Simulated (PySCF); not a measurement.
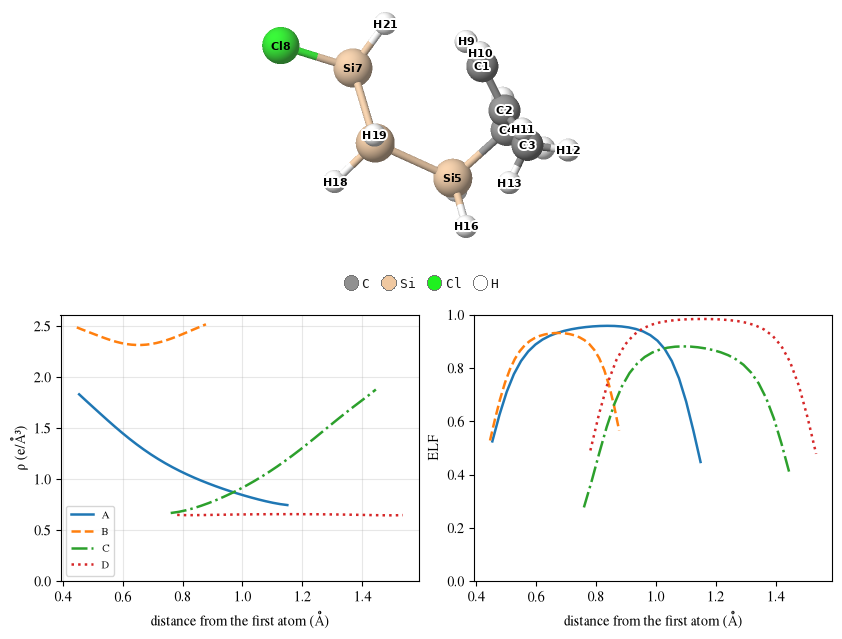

*C4H13ClSi3 (SMILES C=C(C)C[SiH2][SiH2][SiH2]Cl). Electron density and electron localisation function along straight lines between neighbouring atoms. The curves leave out the atomic cores. The structure is drawn too.*

Geometry: GFN2-xTB.

Theory: PBE0/pcSseg-1, SCF density, gas phase, non-relativistic (PySCF).

The calculation's input:

```
{"job": {"kind": "nmr", "xc": "PBE0", "basis": "pcSseg-1"}, "charge": 0, "multiplicity": 1}
C     -0.995329    -0.392309     1.667588
C     -1.479296    -0.574891     0.447373
C     -2.798505    -0.009618     0.020458
C     -0.727814    -1.317500    -0.605942
Si     0.212439    -0.120944    -1.770136
Si     1.455860     1.360092    -0.493360
Si     3.058046     0.362647     0.858802
Cl     4.232954     1.755769     1.748604
H     -0.048522    -0.807322     1.970434
H     -1.532171     0.162897     2.417750
H     -3.258906     0.561714     0.822000
H     -3.476597    -0.812241    -0.268745
H     -2.667311     0.638677    -0.845007
H     -0.003056    -1.988576    -0.143364
H     -1.414987    -1.930776    -1.188947
H     -0.776476     0.520601    -2.650134
H      1.015768    -0.967045    -2.665267
H      2.120987     2.310149    -1.403418
H      0.570932     2.223022     0.305763
H      3.972651    -0.510421     0.117604
H      2.530414    -0.446985     1.958054
```

Run with:

```sh
OMP_NUM_THREADS=1 python probes_run.py task.json out
```

**Which curve belongs to which contact (C–C, C–Si, Si–Cl and Si–Si)? The first atom named is at distance zero.**

Curve A: C–Si (1.92 Å): ρ at the midpoint is about 0.88 e/Å³; the ELF peaks at about 0.95 between the atoms (a shared electron pair). Curve B: C–C (1.33 Å): ρ at the midpoint is about 2.3 e/Å³; the ELF peaks at about 0.95 between the atoms (a short, multiple covalent bond). Curve C: Si–Cl (2.03 Å): ρ is about 0.94 e/Å³ halfway; the ELF peaks at about 0.90 between the atoms, as expected for a polar covalent bond. Curve D: Si–Si (2.32 Å): ρ at the midpoint is about 0.66 e/Å³; the ELF peaks at about 1 between the atoms, as expected for localised, covalent bonding.

Timing: the PBE0/pcSseg-1 NMR shielding run behind this (21 atoms in its input) took 1.9 min of wall time on one thread of Arm Neoverse N1, with a peak memory of 1 GiB. The host was shared with other jobs.
